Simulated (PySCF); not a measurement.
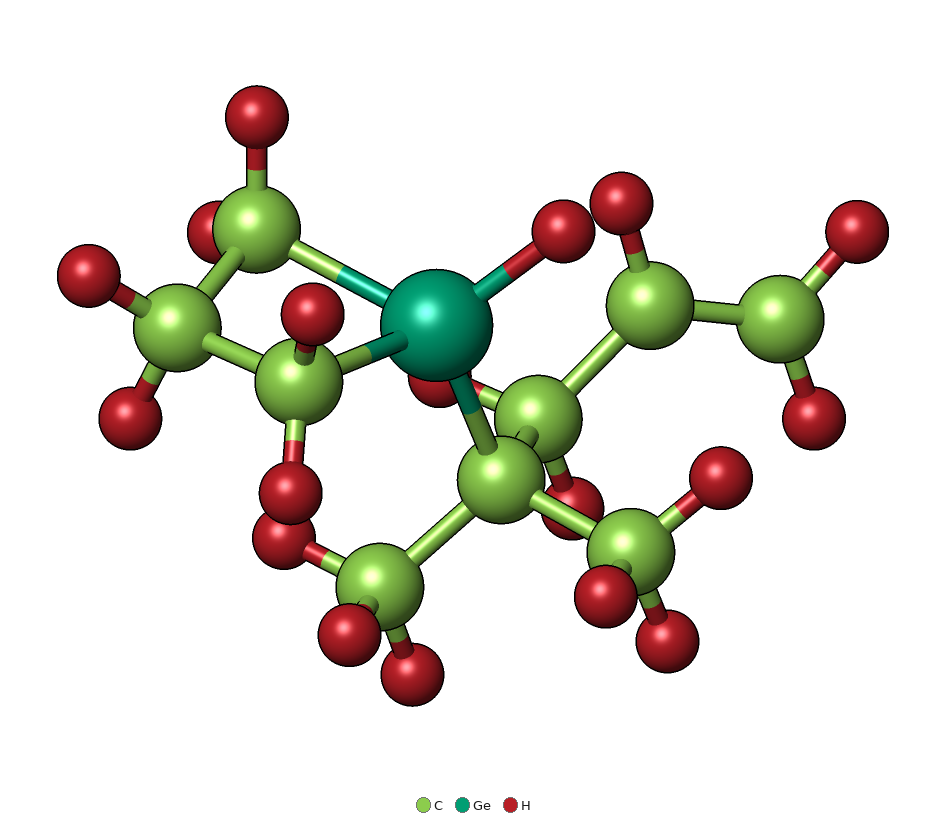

Figure drawn from computed geometries.

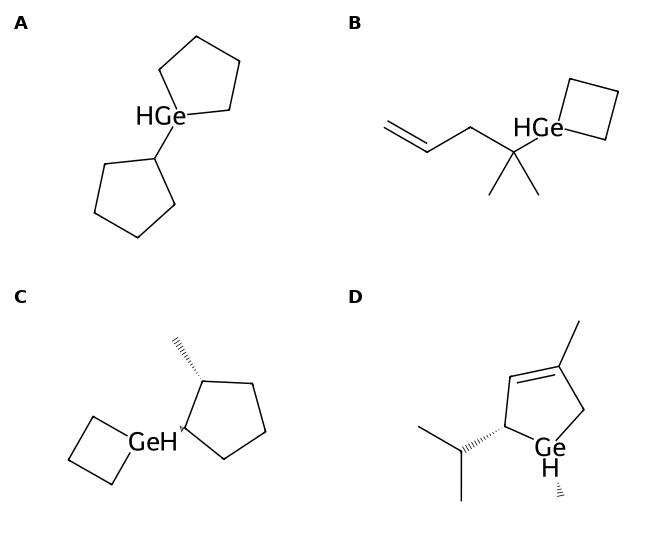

### Which structural formula matches the 3D model?

B, `C=CC[C](C)(C)[GeH]1[CH2]C[CH2]1`.

Time and hardware: 4 timed runs behind this (inputs of 28 atoms) needed 7.1 to 16 min of wall time each, on one thread of AMD EPYC. The hosts were shared, so the times are rough.
